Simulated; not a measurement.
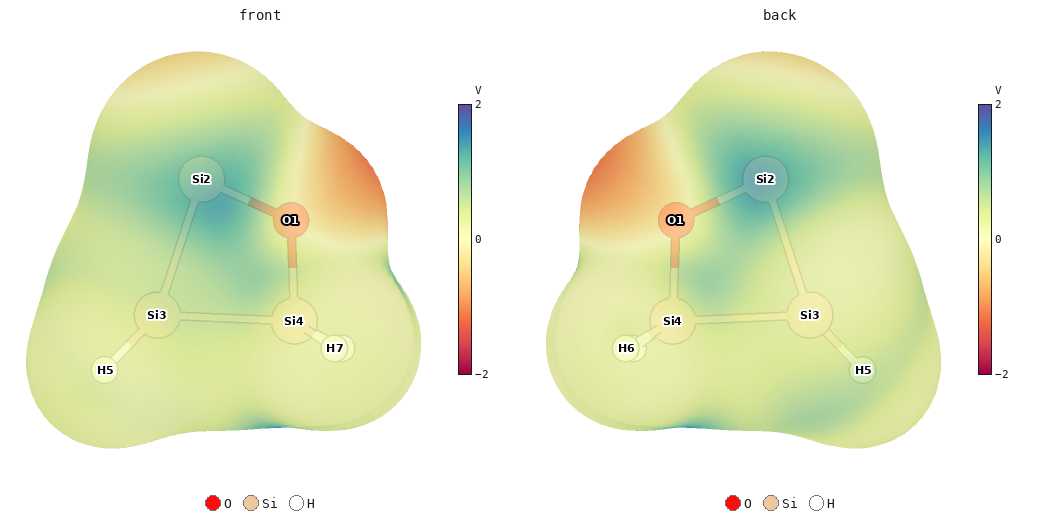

The picture shows: H3OSi3 (SMILES O1[Si]=[SiH][SiH2]1) (doublet). The electrostatic potential painted on the density surface at 0.002 e/bohr³, seen from the front and from behind; the colour scale runs from red (negative) to blue (positive).

Geometry: B3LYP-D3(BJ)/def2-SVP.

Level of theory: isolated molecule in a Gaussian basis; Kohn-Sham density functional theory, functional PBE0.

The calculation's input:

```
crystal:
  periodic: [false, false, false]
  atoms:
    - symbol: O
      position_ang: [-1.229924, -0.759405, -0.147895]
    - symbol: Si
      position_ang: [-1.174032, -2.329732, 0.464739]
    - symbol: Si
      position_ang: [-1.002204, -2.931722, -1.911311]
    - symbol: Si
      position_ang: [-0.939687, -0.582388, -1.838114]
    - symbol: H
      position_ang: [-0.071990, -3.747006, -2.764691]
    - symbol: H
      position_ang: [-2.040499, 0.222425, -2.443643]
    - symbol: H
      position_ang: [0.337386, 0.162491, -2.046002]
basis:
  gaussian:
    orbitals: def2-TZVPD
output: {forces: true, orbitals: {seedname: orbitals}}
magnetization:
  spin_polarized: true
  initial_magnetization: 1
hamiltonian:
  xc: pbe0
```

Command:

```sh
dft run input.yaml --threads 2 --pin off --max-ram 4350MiB --events-out events.jsonl --progress --plain --runs-dir runs
```

Where is the surface potential most negative and most positive?

The most negative region (about −1.0 V, or −23 kcal/mol for a unit charge) lies over O1, the most positive (about +1.5 V, or +35 kcal/mol for a unit charge) over Si4. O1 is a likely acceptor of a hydrogen bond.

How polar is the molecule by this calculation?

Its dipole moment is 0.90 D.

Timing: the run behind this (7 atoms in its input) needed 15 s of wall time on 2 threads of AMD EPYC 7R43 (Zen 3). The host was shared with other jobs. The program was a development build.
